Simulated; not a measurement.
**Run report: Ni, geometry relaxation (part 1 of 3)**

Ni (slab, 5 atoms in the cell), computed with DFT, r2SCAN, PAW with the program's default frozen-core files, scalar-relativistic, spin-polarised.

It belongs to a series of runs on one base structure; here: atoms relaxed, PAW files. Figures and captions count atoms from 1; the log counts them from 0 in places.

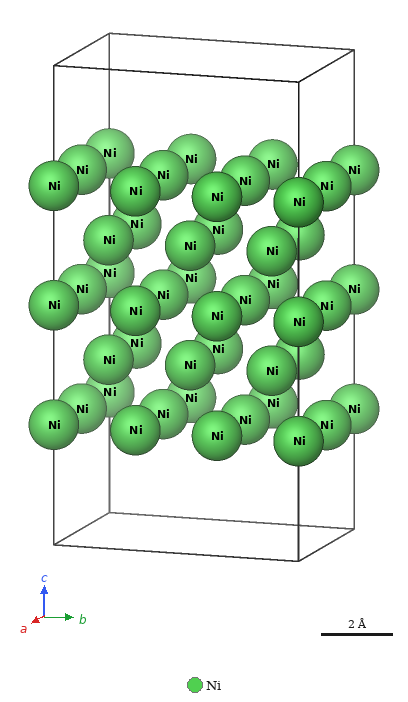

*The structure as given in the input (spheres-only view of the 2 × 3 repeat of the cell, with the vacuum cut short, seen slightly off an axis).*

**Summary**

| quantity | value |
| --- | --- |
| outcome | converged |
| electrons treated | 90 |
| free energy | −29224.5770 eV |
| Fermi energy | 4.120 eV |
| net moment of the cell | 3.75 μB |
| integrated absolute moment | 4.62 μB |
| final volume | 138.88 Å³ |
| largest force (length of the vector) at the end | under 0.001 eV/Å |
| hardware | 3 threads of Intel Xeon (Sapphire Rapids), 64 GiB of memory available, shared host |
| wall time | 2.9 min (CPU time 6.9 min) |
| peak memory | 1.1 GiB |

**Remarks**

Warnings of the run: the SCF threshold is looser than advised for the printed stress; the exchange-correlation potential is rough where the density is thin.

**Input**
```yaml
crystal:
  lattice:
    - [2.4596280553, 0.0, 0.0]
    - [0.0, 2.4596280553, 0.0]
    - [0.0, 0.0, 22.9569]
  atoms:
    - { symbol: Ni, position: [0.0, 0.0, 0.3484795704], spin: 1.0 }
    - { symbol: Ni, position: [0.5, 0.5, 0.424239785], spin: 1.0 }
    - { symbol: Ni, position: [0.0, 0.0, 0.5], spin: 1.0 }
    - { symbol: Ni, position: [0.5, 0.5, 0.575760215], spin: 1.0 }
    - { symbol: Ni, position: [0.0, 0.0, 0.6515204296], spin: 1.0 }
magnetization:
  spin_polarized: true
kpoints:
  mp_grid: { grid: [13, 13, 1] }
scf:
  occupations: { method: fermi_dirac, width: 0.08 }
hamiltonian:
  xc: r2scan
  pseudopotentials: { kind: paw }
output:
  forces: true
  stress: true
  eigenvalues: true
  write_density: true
  write_potential: true
  elf: true
  volumetric_format: npy
relax:
  f_tol: 0.01
  max_steps: 40
efield:
  axis: 3
  amplitude: 0
  dipole_correction: true
```

Command:
```bash
dft run input.yaml --threads 3 --pin off --max-ram 9216MiB --backend cpu --events-out ev --progress --plain --runs-dir out
```

**Output**
```
Warning: output.stress: scf.convergence.dr2_threshold = 1e-7 eV (the SCF's general default) is looser than the 5e-10 eV advised for a printed stress (1e-10 eV for each atom of the cell: 5). What an SCF threshold leaves in a stress goes as its square root, and in the free energy as the threshold itself, and one threshold admits the most on a small cell: of the crystals measured, under no hybrid functional and no lock of the moments, on runs that ended without the residual-converged pass, on stresses that held no estimate of that error, the worst erred by over 100 MPa in a component at 1e-7 eV an atom and by under 5 at 1e-10. Every solve of this run answers to scf.convergence.dr2_threshold, and the tensor of one is reported: a single SCF on the reported geometry and on this run's grids (its basis.xc_grid and basis.ecutrho_ratio typed), with scf.convergence.dr2_threshold at 5e-10 eV or tighter, prints it and tightens no other solve. Else set scf.convergence.dr2_threshold to 5e-10 eV or tighter. The threshold is an SCF's pass mark: one that does not reach it within its budget of iterations ends unconverged, or closes short of it on a stop that the run arms, and scf.convergence.dr2_threshold's page says what that costs each kind of run
Engine: dft, x86_64-unknown-linux-gnu
Pseudopotentials: kind: paw
Pseudopotential: Ni, paw, valence charge 18, recommended cutoff 500 eV (meta_gga), Ni.paw
Functional definition: r2SCAN
  parameter k0 = 0.174
  parameter k1 = 0.065
  parameter a1 = 4.9479
  exchange = r2scan_x(k0 = k0, k1 = k1, a1 = a1)
  correlation = r2scan_c
Crystal: 5 atoms, lattice volume = 138.884 Å³
Basis set: ecut = 500 eV, 3559 PW (Γ), exchange–correlation on 72×72×720 points (64 copies of the dense FFT grid, shifted against one another)
Bands: 57, of which v1, the nominal top of the filled ones, is band 45 counted from 1 (44 counted from 0)
Symmetry: 8 space group operations
k-points: 28 of 169
Non-local potential: Ni, projectors of the file, l = 0: 3, l = 1: 2, l = 2: 3, l = 3: 1
PAW form: soft (Blöchl's): semilocal exchange-correlation on the pseudo side does not see the compensation charge
PAW frozen core: Ni, regenerated for the run's functional (the file was generated under x = pbe(κ = 0.804, μ = 0.2195149727645171), c = pbe(β = 0.06672455060314922))
PAW one-centre angular grid: Ni, 590 points (default); XC on 160 Gauss nodes
Initial density: superposition of atomic densities (neutral atoms: chi_scale 0, normalization atom)
Starting moments: Σ|m| = 5 μB on 5 of 5 sites
Initial wavefunctions: pseudopotential atomic-orbital guess
Functional: x = r2scan, c = r2scan; τ floored in thin density (d = 2e-4 eV/Å³)
SCF iter   1: F=—  HF=-29219.113044 eV  |F-HF|=—  |Δ(HF+E_count)|=         —  Δρ=2.59e-2 (↑1.64e-2 ↓2.59e-2)  dr2=4.36e0  dr2_τ=2.97e-2  dr2_m=3.09e-1  M=4.820 μB ∫|m|=5.176 μB  β_m=1.00  ethr=3.10e-3  p=0.000 e·Å  D=3.48e-13 V/Å  ΔV_dip=-0.00 eV  dr2_dipole=4.39e-9  V_vac-E_F(+/−)=7.41/7.41 eV  ⟨swp⟩=10.1  Hψ=16100  notcnv=0  defer=42
Mixer restart at iter 1: flushing history
efield: sawtooth ramp at fractional position 0.9500 (placed from the atoms, in the widest stretch of the axis that holds none; the zero of the levels goes with the place), width 0.1000; the density the first Hamiltonian is built on has a dipole p = 0.000 e·Å; the dipole correction subtracts the counter field D = 3.48e-13 V/Å, which shifts the + side's vacuum level by -0.00 eV against the − side's; the planar-averaged density in the ramp window peaks in size at 3.9e-6 e/Å³
preconditioner: auto → LDOS  [metal: Δε(μ)=0.018 eV  Ē_g=8.253 eV  σ=0.080 eV  W_gap=0.06  n_scr=18 (ndim 8)  ℏωp=22.3 eV  f_vac=0.558  D(μ)=8.28/eV (n_scr^D=84)]
spin=Collinear: LDOS preconditioning applied to the charge; magnetization (m = ρ↑ − ρ↓) channel mixes plain (no charge-response kernel on spin).
SCF iter   2: F=—  HF=-29220.182042 eV  |F-HF|=—  |Δ(HF+E_count)|=    1.07e0  Δρ=1.47e-2 (↑1.27e-2 ↓1.47e-2)  dr2=9.88e-1  dr2_τ=5.28e-3  dr2_m=7.25e-3  M=4.527 μB ∫|m|=5.186 μB  β_m=1.00  ethr=3.10e-3  p=0.000 e·Å  D=1.89e-6 V/Å  ΔV_dip=-0.00 eV  dr2_dipole=1.02e-9  V_vac-E_F(+/−)=6.51/6.51 eV  ⟨swp⟩=3.4  Hψ=6019  notcnv=0  defer=173  κ⁻¹=1.0e0(r=1)
SCF iter   3: F=—  HF=-29222.113141 eV  |F-HF|=—  |Δ(HF+E_count)|=    1.93e0  Δρ=7.89e-3 (↑7.06e-3 ↓7.89e-3)  dr2=3.21e-1  dr2_τ=1.87e-3  dr2_m=2.35e-3  M=4.416 μB ∫|m|=5.232 μB  β_m=1.00  ethr=1.10e-3  p=0.000 e·Å  D=1.30e-5 V/Å  ΔV_dip=-0.00 eV  dr2_dipole=1.59e-9  V_vac-E_F(+/−)=6.06/6.06 eV  ⟨swp⟩=3.2  Hψ=5132  notcnv=0  defer=179  κ⁻¹=6.5e-2(r=2)
SCF iter   4: F=—  HF=-29223.922179 eV  |F-HF|=—  |Δ(HF+E_count)|=    1.81e0  Δρ=7.70e-3 (↑3.17e-3 ↓7.70e-3)  dr2=9.14e-2  dr2_τ=3.58e-4  dr2_m=1.05e-2  M=4.185 μB ∫|m|=5.151 μB  β_m=1.00  ethr=3.56e-4  p=0.000 e·Å  D=1.68e-5 V/Å  ΔV_dip=-0.00 eV  dr2_dipole=5.32e-10  V_vac-E_F(+/−)=5.43/5.43 eV  ⟨swp⟩=4.0  Hψ=7124  notcnv=0  defer=177  κ⁻¹=2.6e-3(r=3)
SCF iter   5: F=—  HF=-29224.381246 eV  |F-HF|=—  |Δ(HF+E_count)|=         —  Δρ=6.85e-3 (↑2.26e-3 ↓6.85e-3)  dr2=4.57e-2  dr2_τ=2.02e-4  dr2_m=1.82e-2  M=3.962 μB ∫|m|=4.907 μB  β_m=1.00  ethr=1.02e-4  p=0.000 e·Å  D=1.63e-5 V/Å  ΔV_dip=-0.00 eV  dr2_dipole=9.48e-9  V_vac-E_F(+/−)=5.28/5.28 eV  ⟨swp⟩=2.5  Hψ=5850  notcnv=0  defer=179  κ⁻¹=2.6e-3(r=3)
SCF iter   6: F=—  HF=-29224.467841 eV  |F-HF|=—  |Δ(HF+E_count)|=   8.66e-2  Δρ=3.73e-3 (↑1.60e-3 ↓3.73e-3)  dr2=2.44e-2  dr2_τ=8.02e-5  dr2_m=2.67e-3  M=3.902 μB ∫|m|=4.848 μB  β_m=1.00  ethr=5.08e-5  p=0.000 e·Å  D=1.30e-5 V/Å  ΔV_dip=-0.00 eV  dr2_dipole=3.39e-9  V_vac-E_F(+/−)=5.18/5.18 eV  ⟨swp⟩=2.5  Hψ=5324  notcnv=0  defer=174  κ⁻¹=2.0e-3(r=4)
SCF iter   7: F=—  HF=-29224.516780 eV  |F-HF|=—  |Δ(HF+E_count)|=   4.89e-2  Δρ=1.86e-3 (↑1.05e-3 ↓1.86e-3)  dr2=8.18e-3  dr2_τ=3.42e-5  dr2_m=6.86e-4  M=3.832 μB ∫|m|=4.764 μB  β_m=1.00  ethr=2.71e-5  p=0.000 e·Å  D=8.59e-6 V/Å  ΔV_dip=-0.00 eV  dr2_dipole=1.49e-9  V_vac-E_F(+/−)=5.06/5.06 eV  ⟨swp⟩=2.2  Hψ=5378  notcnv=0  defer=176  κ⁻¹=3.6e-4(r=5)
SCF iter   8: F=—  HF=-29224.526410 eV  |F-HF|=—  |Δ(HF+E_count)|=   9.63e-3  Δρ=1.35e-3 (↑9.11e-4 ↓1.35e-3)  dr2=4.02e-3  dr2_τ=2.13e-5  dr2_m=4.11e-4  M=3.800 μB ∫|m|=4.721 μB  β_m=1.00  ethr=9.09e-6  p=0.000 e·Å  D=6.22e-6 V/Å  ΔV_dip=-0.00 eV  dr2_dipole=3.82e-10  V_vac-E_F(+/−)=5.00/5.00 eV  ⟨swp⟩=2.1  Hψ=4813  notcnv=0  defer=176  κ⁻¹=5.0e-5(r=6)
SCF iter   9: F=—  HF=-29224.544922 eV  |F-HF|=—  |Δ(HF+E_count)|=   1.85e-2  Δρ=5.14e-4 (↑3.09e-4 ↓5.14e-4)  dr2=5.09e-4  dr2_τ=2.58e-6  dr2_m=3.96e-5  M=3.797 μB ∫|m|=4.683 μB  β_m=1.00  ethr=4.47e-6  p=0.000 e·Å  D=3.17e-6 V/Å  ΔV_dip=-0.00 eV  dr2_dipole=6.99e-10  V_vac-E_F(+/−)=5.01/5.01 eV  ⟨swp⟩=2.2  Hψ=6181  notcnv=0  defer=176  κ⁻¹=7.7e-6(r=7)
SCF iter  10: F=—  HF=-29224.546761 eV  |F-HF|=—  |Δ(HF+E_count)|=   1.84e-3  Δρ=3.79e-4 (↑2.26e-4 ↓3.79e-4)  dr2=9.57e-5  dr2_τ=1.41e-6  dr2_m=9.92e-6  M=3.784 μB ∫|m|=4.666 μB  β_m=1.00  ethr=5.66e-7  p=0.000 e·Å  D=1.22e-6 V/Å  ΔV_dip=-0.00 eV  dr2_dipole=4.09e-13  V_vac-E_F(+/−)=4.98/4.98 eV  ⟨swp⟩=2.1  Hψ=6091  notcnv=0  defer=174  κ⁻¹=7.2e-6(r=8)
SCF iter  11: F=—  HF=-29224.547174 eV  |F-HF|=—  |Δ(HF+E_count)|=   4.13e-4  Δρ=3.06e-4 (↑1.88e-4 ↓3.06e-4)  dr2=4.99e-5  dr2_τ=8.35e-7  dr2_m=7.04e-6  M=3.783 μB ∫|m|=4.665 μB  β_m=1.00  ethr=1.06e-7  p=0.000 e·Å  D=9.18e-7 V/Å  ΔV_dip=-0.00 eV  dr2_dipole=2.40e-11  V_vac-E_F(+/−)=4.98/4.98 eV  ⟨swp⟩=2.1  Hψ=5975  notcnv=0  defer=174  κ⁻¹=2.2e-5(r=8)
SCF iter  12: F=—  HF=-29224.547532 eV  |F-HF|=—  |Δ(HF+E_count)|=   3.58e-4  Δρ=2.23e-4 (↑1.43e-4 ↓2.23e-4)  dr2=3.17e-5  dr2_τ=4.02e-7  dr2_m=2.82e-6  M=3.778 μB ∫|m|=4.660 μB  β_m=1.00  ethr=5.54e-8  p=0.000 e·Å  D=8.14e-8 V/Å  ΔV_dip=-0.00 eV  dr2_dipole=6.16e-12  V_vac-E_F(+/−)=4.97/4.97 eV  ⟨swp⟩=2.3  Hψ=6005  notcnv=0  defer=174  κ⁻¹=1.2e-5(r=8)
SCF iter  13: F=—  HF=-29224.547627 eV  |F-HF|=—  |Δ(HF+E_count)|=   9.57e-5  Δρ=1.59e-4 (↑8.71e-5 ↓1.59e-4)  dr2=3.10e-5  dr2_τ=1.74e-7  dr2_m=2.33e-6  M=3.778 μB ∫|m|=4.660 μB  β_m=1.00  ethr=3.52e-8  p=-0.000 e·Å  D=-2.12e-7 V/Å  ΔV_dip=0.00 eV  dr2_dipole=1.54e-12  V_vac-E_F(+/−)=4.98/4.98 eV  ⟨swp⟩=3.0  Hψ=7499  notcnv=0  defer=175  κ⁻¹=1.5e-4(r=8)
SCF iter  14: F=—  HF=-29224.547674 eV  |F-HF|=—  |Δ(HF+E_count)|=   4.64e-5  Δρ=9.68e-5 (↑6.74e-5 ↓9.68e-5)  dr2=1.41e-5  dr2_τ=1.02e-7  dr2_m=4.45e-7  M=3.776 μB ∫|m|=4.658 μB  β_m=1.00  ethr=3.44e-8  p=-0.000 e·Å  D=-2.99e-7 V/Å  ΔV_dip=0.00 eV  dr2_dipole=7.46e-13  V_vac-E_F(+/−)=4.98/4.98 eV  ⟨swp⟩=2.1  Hψ=5584  notcnv=0  defer=174  κ⁻¹=7.4e-5(r=8)
SCF iter  15: F=—  HF=-29224.547776 eV  |F-HF|=—  |Δ(HF+E_count)|=   1.03e-4  Δρ=3.84e-5 (↑3.26e-5 ↓3.84e-5)  dr2=3.02e-6  dr2_τ=1.86e-8  dr2_m=6.30e-8  M=3.774 μB ∫|m|=4.657 μB  β_m=1.00  ethr=1.57e-8  p=-0.000 e·Å  D=-1.74e-7 V/Å  ΔV_dip=0.00 eV  dr2_dipole=5.13e-14  V_vac-E_F(+/−)=4.98/4.98 eV  ⟨swp⟩=2.4  Hψ=5790  notcnv=0  defer=174  κ⁻¹=6.9e-5(r=8)
SCF iter  16: F=—  HF=-29224.547797 eV  |F-HF|=—  |Δ(HF+E_count)|=   2.06e-5  Δρ=2.16e-5 (↑1.36e-5 ↓2.16e-5)  dr2=4.17e-7  dr2_τ=4.11e-9  dr2_m=3.40e-8  M=3.774 μB ∫|m|=4.657 μB  β_m=1.00  ethr=3.36e-9  p=-0.000 e·Å  D=-4.79e-8 V/Å  ΔV_dip=0.00 eV  dr2_dipole=1.24e-13  V_vac-E_F(+/−)=4.98/4.98 eV  ⟨swp⟩=2.5  Hψ=6143  notcnv=0  defer=174  κ⁻¹=3.2e-5(r=8)
SCF iter  17: F=—  HF=-29224.547798 eV  |F-HF|=—  |Δ(HF+E_count)|=   1.36e-6  Δρ=3.43e-5 (↑1.20e-5 ↓3.43e-5)  dr2=3.35e-6  dr2_τ=5.31e-9  dr2_m=2.14e-7  M=3.774 μB ∫|m|=4.657 μB  β_m=1.00  ethr=4.64e-10  p=-0.000 e·Å  D=-1.13e-8 V/Å  ΔV_dip=0.00 eV  dr2_dipole=5.81e-15  V_vac-E_F(+/−)=4.98/4.98 eV  ⟨swp⟩=2.9  Hψ=6578  notcnv=0  defer=174  κ⁻¹=4.7e-5(r=8)
SCF iter  18: F=—  HF=-29224.547799 eV  |F-HF|=—  |Δ(HF+E_count)|=   8.02e-7  Δρ=3.10e-5 (↑8.40e-6 ↓3.10e-5)  dr2=2.97e-6  dr2_τ=3.64e-9  dr2_m=2.01e-7  M=3.773 μB ∫|m|=4.657 μB  β_m=1.00  ethr=4.64e-10  p=0.000 e·Å  D=8.83e-9 V/Å  ΔV_dip=-0.00 eV  dr2_dipole=9.85e-15  V_vac-E_F(+/−)=4.98/4.98 eV  ⟨swp⟩=2.1  Hψ=4374  notcnv=0  defer=174  κ⁻¹=1.1e-4(r=8)
SCF iter  19: F=-29224.547797 eV  HF=-29224.547799 eV  |F-HF|=1.89e-6  |Δ(HF+E_count)|=   5.57e-7  Δρ=2.89e-5 (↑5.21e-6 ↓2.89e-5)  dr2=2.29e-6  dr2_τ=2.68e-9  dr2_m=1.98e-7  M=3.773 μB ∫|m|=4.657 μB  ethr=4.64e-10  p=0.000 e·Å  D=5.34e-9 V/Å  ΔV_dip=-0.00 eV  dr2_dipole=3.70e-15  V_vac-E_F(+/−)=4.98/4.98 eV  ⟨swp⟩=20.7  Hψ=33809  notcnv=0
SCF 1 converged in 19 iterations: F = -29224.547797 eV  dr2 = 2.29e-6
  greatest PAW one-centre occupation: 1.002 electrons in one spin orbital (limit 2), on the Ni atom at site 0 (counted from 0), in its partial waves of l = 1
relax step   1: F+E_penalty+E_count = -29224.54779750 eV  Δ(F+E_penalty+E_count) = +0.000e0 eV  max|allowed force component| = 4.600e-1 eV/Å  Δτ_max = 0.0000 Å  (19 SCF iters, dr2 threshold 2.50e-6 eV, accepted)
Initial density: handed on by an earlier stage of this run
Starting moments: Σ|m| = 5 μB on 5 of 5 sites; this step starts from the density that it was given
Initial wavefunctions: those handed on with the density
iter 1 solved again at ethr=3.33e-5 eV; its pass at ethr=3.10e-3 eV (dr2=3.00e-2 eV) is discarded
SCF iter   1: F=—  HF=-29224.530673 eV  |F-HF|=—  |Δ(HF+E_count)|=         —  Δρ=2.00e-3 (↑1.17e-3 ↓2.00e-3)  dr2=3.22e-2  dr2_τ=1.11e-2  dr2_m=9.95e-4  M=3.768 μB ∫|m|=4.644 μB  β_m=1.00  ethr=3.33e-5  p=0.000 e·Å  D=5.34e-9 V/Å  ΔV_dip=-0.00 eV  dr2_dipole=1.70e-12  V_vac-E_F(+/−)=4.96/4.96 eV  ⟨swp⟩=2.0  Hψ=10642  notcnv=0  defer=181
efield: sawtooth ramp at fractional position 0.9500 (handed on by an earlier solve), width 0.1000; the density the first Hamiltonian is built on has a dipole p = 0.000 e·Å; the dipole correction subtracts the counter field D = 5.34e-9 V/Å, which shifts the + side's vacuum level by -0.00 eV against the − side's; the planar-averaged density in the ramp window peaks in size at 4.5e-6 e/Å³
preconditioner: auto → LDOS  [metal: Δε(μ)=0.008 eV  Ē_g=8.053 eV  σ=0.080 eV  W_gap=0.02  n_scr=18 (ndim 8)  ℏωp=22.3 eV  f_vac=0.570  D(μ)=6.14/eV (n_scr^D=56)]
spin=Collinear: LDOS preconditioning applied to the charge; magnetization (m = ρ↑ − ρ↓) channel mixes plain (no charge-response kernel on spin).
SCF iter   2: F=—  HF=-29224.563833 eV  |F-HF|=—  |Δ(HF+E_count)|=   3.32e-2  Δρ=6.96e-4 (↑6.96e-4 ↓6.40e-4)  dr2=1.34e-3  dr2_τ=4.25e-5  dr2_m=1.30e-4  M=3.775 μB ∫|m|=4.655 μB  β_m=1.00  ethr=3.33e-5  p=0.000 e·Å  D=7.20e-9 V/Å  ΔV_dip=-0.00 eV  dr2_dipole=1.37e-13  V_vac-E_F(+/−)=4.92/4.92 eV  ⟨swp⟩=2.0  Hψ=6032  notcnv=0  defer=184  κ⁻¹=1.0e0(r=1)
SCF iter   3: F=—  HF=-29224.564295 eV  |F-HF|=—  |Δ(HF+E_count)|=   4.62e-4  Δρ=4.14e-4 (↑4.02e-4 ↓4.14e-4)  dr2=3.97e-4  dr2_τ=4.51e-6  dr2_m=7.06e-6  M=3.774 μB ∫|m|=4.655 μB  β_m=1.00  ethr=1.48e-6  p=-0.000 e·Å  D=-1.42e-9 V/Å  ΔV_dip=0.00 eV  dr2_dipole=9.92e-16  V_vac-E_F(+/−)=4.94/4.94 eV  ⟨swp⟩=2.1  Hψ=4945  notcnv=0  defer=184  κ⁻¹=4.3e-3(r=2)
SCF iter   4: F=—  HF=-29224.564480 eV  |F-HF|=—  |Δ(HF+E_count)|=   1.85e-4  Δρ=2.35e-4 (↑2.35e-4 ↓2.10e-4)  dr2=1.43e-4  dr2_τ=1.49e-6  dr2_m=4.08e-6  M=3.772 μB ∫|m|=4.652 μB  β_m=1.00  ethr=4.41e-7  p=-0.000 e·Å  D=-6.80e-9 V/Å  ΔV_dip=0.00 eV  dr2_dipole=3.42e-14  V_vac-E_F(+/−)=4.95/4.95 eV  ⟨swp⟩=2.0  Hψ=4717  notcnv=0  defer=184  κ⁻¹=1.4e-3(r=3)
SCF iter   5: F=—  HF=-29224.564617 eV  |F-HF|=—  |Δ(HF+E_count)|=   1.37e-4  Δρ=9.64e-5 (↑9.64e-5 ↓8.51e-5)  dr2=3.23e-5  dr2_τ=2.32e-7  dr2_m=1.10e-6  M=3.770 μB ∫|m|=4.650 μB  β_m=1.00  ethr=1.59e-7  p=0.000 e·Å  D=8.66e-9 V/Å  ΔV_dip=-0.00 eV  dr2_dipole=2.26e-14  V_vac-E_F(+/−)=4.96/4.96 eV  ⟨swp⟩=2.0  Hψ=5768  notcnv=0  defer=184  κ⁻¹=3.1e-4(r=4)
SCF iter   6: F=—  HF=-29224.564666 eV  |F-HF|=—  |Δ(HF+E_count)|=   4.84e-5  Δρ=5.34e-5 (↑3.65e-5 ↓5.34e-5)  dr2=6.83e-6  dr2_τ=5.11e-8  dr2_m=3.68e-7  M=3.768 μB ∫|m|=4.647 μB  β_m=1.00  ethr=3.59e-8  p=0.000 e·Å  D=2.74e-9 V/Å  ΔV_dip=-0.00 eV  dr2_dipole=8.84e-17  V_vac-E_F(+/−)=4.97/4.97 eV  ⟨swp⟩=2.0  Hψ=5821  notcnv=0  defer=184  κ⁻¹=4.4e-5(r=5)
SCF iter   7: F=—  HF=-29224.564685 eV  |F-HF|=—  |Δ(HF+E_count)|=   1.90e-5  Δρ=3.55e-5 (↑2.23e-5 ↓3.55e-5)  dr2=2.25e-6  dr2_τ=2.26e-8  dr2_m=2.38e-7  M=3.767 μB ∫|m|=4.646 μB  β_m=1.00  ethr=7.59e-9  p=0.000 e·Å  D=2.74e-9 V/Å  ΔV_dip=-0.00 eV  dr2_dipole=4.27e-16  V_vac-E_F(+/−)=4.97/4.97 eV  ⟨swp⟩=2.2  Hψ=4697  notcnv=0  defer=184  κ⁻¹=1.0e-5(r=6)
SCF iter   8: F=-29224.564697 eV  HF=-29224.564701 eV  |F-HF|=4.20e-6  |Δ(HF+E_count)|=   1.62e-5  Δρ=7.73e-5 (↑2.72e-5 ↓7.73e-5)  dr2=1.06e-5  dr2_τ=1.75e-8  dr2_m=9.33e-7  M=3.766 μB ∫|m|=4.643 μB  ethr=2.50e-9  p=0.000 e·Å  D=1.30e-9 V/Å  ΔV_dip=-0.00 eV  dr2_dipole=2.68e-14  V_vac-E_F(+/−)=4.98/4.98 eV  ⟨swp⟩=18.9  Hψ=34781  notcnv=0
SCF 2 converged in 8 iterations: F = -29224.564697 eV  dr2 = 1.06e-5
[... from here on the iterations of each SCF are left out, up to the last one ...]
```
